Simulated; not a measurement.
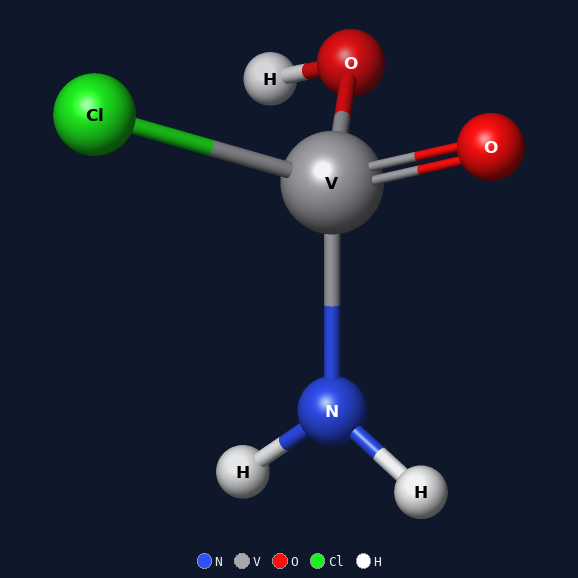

The structure as it stands in the input.

The calculation was set up as follows.

```yaml
crystal:
  periodic: [false, false, false]
  atoms:
    - {symbol: N, position_ang: [-0.707096, 1.065961, 0.159155]}
    - {symbol: V, position_ang: [0.602748, -0.176166, 0.064827]}
    - {symbol: O, position_ang: [1.578705, 0.156797, 1.218104]}
    - {symbol: O, position_ang: [-0.002024, -1.818918, 0.291735]}
    - {symbol: Cl, position_ang: [1.554089, -0.027300, -1.884800]}
    - {symbol: H, position_ang: [-1.493511, 1.099644, -0.475482]}
    - {symbol: H, position_ang: [-0.739875, 1.806805, 0.843578]}
    - {symbol: H, position_ang: [-0.700836, -2.164024, -0.272918]}
basis:
  gaussian: {orbitals: "6-31G*"}
magnetization: {spin_polarized: true, initial_magnetization: 0}
hamiltonian: {xc: {name: revPBE}}
md: {timestep: 1 fs, n_steps: 20, ensemble: nve, temperature: 1000, initial_velocities: maxwell_boltzmann, seed: 812}
```

It was started with:

```sh
dft run in.yaml --threads 4 --pin off --events-out ev --progress --plain --max-ram 10444MiB
```

Result (its end):

```
mean field -43838.85154815 eV, -1611.0480793537 hartree, gradient 8.5e-6 eV, S^2 0.000000; 0 other end points of the search recorded, 0 dependent functions left out
the calculation of the forces begins
reference -43838.85164452 eV, -1611.0480828951 hartree; 33, 33 occupied and 73, 73 virtual orbitals, 1243 factors
md step    19: t =    19.00 fs  T =   351.1 K  F+E_penalty+E_count = -43838.85154815 eV  E_kin = 0.272276 eV  conserved = -43838.57927260 eV  (41 SCF iters)
these checks for a lower state are left out or cut short: starts, cluster_reference, orbital_swaps, neighbouring_geometries, increment
1243 factors; their error is unknown
mean field -43838.84596844 eV, -1611.0478743033 hartree, gradient 2.3e-5 eV, S^2 0.000000; 0 other end points of the search recorded, 0 dependent functions left out
the calculation of the forces begins
reference -43838.84606472 eV, -1611.0478778415 hartree; 33, 33 occupied and 73, 73 virtual orbitals, 1243 factors
1243 factors; their error is unknown
mean field -43838.84596844 eV, -1611.0478743033 hartree, gradient 2.3e-5 eV, S^2 0.000000; 1 other end points of the search recorded, 0 dependent functions left out
the calculation of the forces begins
reference -43838.84606472 eV, -1611.0478778415 hartree; 33, 33 occupied and 73, 73 virtual orbitals, 1243 factors
md step    20: t =    20.00 fs  T =   350.3 K  F+E_penalty+E_count = -43838.84596844 eV  E_kin = 0.271669 eV  conserved = -43838.57429947 eV  (30 SCF iters)
Total energy: -43838.84606472 eV, -1611.0478778415 hartree
Atom 0 at    -0.695944     1.156810     0.192436 Å, force    -0.462571    -3.487015    -1.208614 eV/Å
Atom 1 at     0.598472    -0.224620     0.076296 Å, force    -0.202788     0.028096     1.440116 eV/Å
Atom 2 at     1.584006     0.283304     1.244657 Å, force    -0.866361    -0.961529    -1.270256 eV/Å
Atom 3 at    -0.052266    -1.953143     0.284819 Å, force     2.132413     2.475866     1.818074 eV/Å
Atom 4 at     1.552189     0.010110    -1.902992 Å, force    -0.029458    -0.068312     0.080206 eV/Å
Atom 5 at    -1.327183     1.163382    -0.630746 Å, force     0.191453     0.513380     0.459668 eV/Å
Atom 6 at    -0.161724     1.959261     0.343875 Å, force     0.698752     2.446471     0.402451 eV/Å
Atom 7 at    -0.604046    -2.387039    -0.331901 Å, force    -1.461441    -0.946956    -1.721645 eV/Å
Dipole moment:    -0.607662     0.097442    -0.324725 e Å
```

The calculation finished and met its thresholds.

The calculation behind this (8 atoms in its input) took 37 s of wall time on 4 threads of Intel Xeon Platinum 8488C. The host was shared, and the program was a development build.
